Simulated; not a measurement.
```csv
atom,x (Å),y (Å),z (Å)
Si,-0.0021,0.0032,-0.9941
C,0.0024,-0.0036,1.1133
H,-1.0960,0.0329,1.2706
H,0.5841,0.9290,1.2698
H,0.5201,-0.9740,1.2639
F,1.5509,-0.0370,-1.3112
F,-0.7439,1.3703,-1.3019
F,-0.8153,-1.3207,-1.3103
```

Geometry: PBE-D4/def2-SVP.

All numbers below come from UKS PBE0-D4/def2-TZVP.

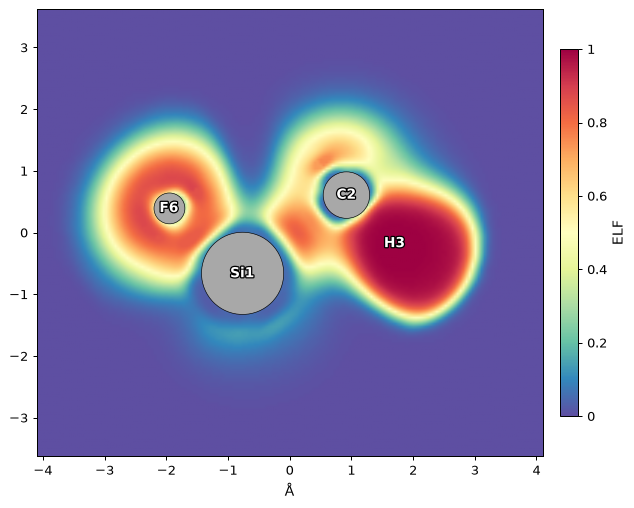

CH3F3Si (charge +1, doublet). Electron localisation function on the plane of atoms Si1, C2 and H3. Grey discs cover the atomic cores.

**What does the map show?**

Atoms in the plane: Si, C, H and F. Si–F (1.59 Å): the ELF peaks at about 0.85 in the valence shell of F, 0.6 Å from its nucleus, and is about 0.55 at the midpoint. C–Si (2.11 Å): the ELF peaks at about 0.85 between the atoms (localised, covalent bonding). C–H (1.11 Å): the ELF climbs to about 1 towards the hydrogen, as it does in any bond to H: a covalent bond by its length. The ELF also peaks beside F6, away from the bonds: non-bonding electrons, paired or unpaired.

The PBE0-D4/def2-TZVP single point behind this (8 atoms in its input) took 3.1 s on 4 threads of Arm Neoverse V2. Command: `dft run in.yaml --threads 4 --pin off --events-out ev --progress --plain --max-ram 3916MiB`. The host was shared, so the time is rough. The program was a development build.
